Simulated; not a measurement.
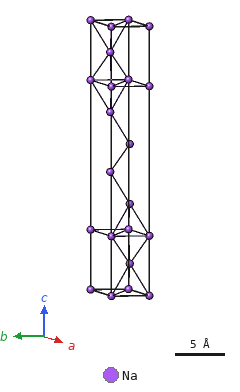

This is the input geometry for a relaxation of crystalline Na (built on the samarium (9R)_166 type). Style: ball-and-stick. Shown: the conventional cell (3 times the calculation's cell), from a free direction. Lengths and directions refer to the drawn axes.

Case: samarium (9R) type (R-3m, No. 166).

All numbers below come from DFT r2SCAN, scalar-relativistic, plane waves, PAW.

The input:
```yaml
crystal:
  lattice:
    - [1.9738796741, 1.1396199612, 9.5396366089]
    - [-1.9738796741, 1.1396199612, 9.5396366089]
    - [0.0, -2.2792399224, 9.5396366089]
  atoms:
    - { symbol: Na, position: [0.0, 0.0, 0.0] }
    - { symbol: Na, position: [0.22222, 0.22222, 0.22222] }
    - { symbol: Na, position: [0.77778, 0.77778, 0.77778] }
basis:
  ecutwfc: 500
kpoints:
  mp_grid: { grid: [15, 15, 15] }
hamiltonian:
  xc: r2scan
scf:
  occupations: { method: gaussian, width: 0.1 }
output:
  forces: true
  stress: true
  eigenvalues: true
relax:
  adjacent_minimum: "off"
  f_tol: 0.01
  max_steps: 80
  cell: { stress_tol: 0.05 }
```

Predict the outcome.

Answer. No atom moves by more than 0.005 Å relative to the cell. The drawn cell changes as follows: a = b 3.948 → 3.777 Å (−4.3 %), c 28.619 → 27.604 Å (−3.5 %); the volume changes by −11.7 %. Near-neighbour distances that change, for instance: Na1–Na1 3.948 → 3.777 Å, Na1–Na2 3.912 → 3.763 Å. The space group stays R-3m (No. 166). After 3 accepted moves (4 points after the start) the energy has fallen by 13.9 meV per atom. Pressure: −0.78 GPa at the start and −0.03 GPa at the end. At 1 point the geometry stayed and the basis and grid were re-selected for the new cell (energy shift of 0.1 meV per atom at most each time). The run took roughly 8 core-minutes on a shared host.

The structure at the end:

```
Na
1.0
     1.88826    1.09019    9.20130
    -1.88826    1.09019    9.20130
     0.00000   -2.18038    9.20130
Na
3
Direct
  0.00000 0.00000 0.00000
  0.22222 0.22222 0.22222
  0.77778 0.77778 0.77778
```

The end point in the same view:

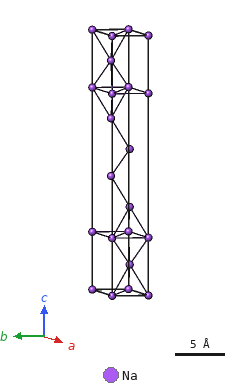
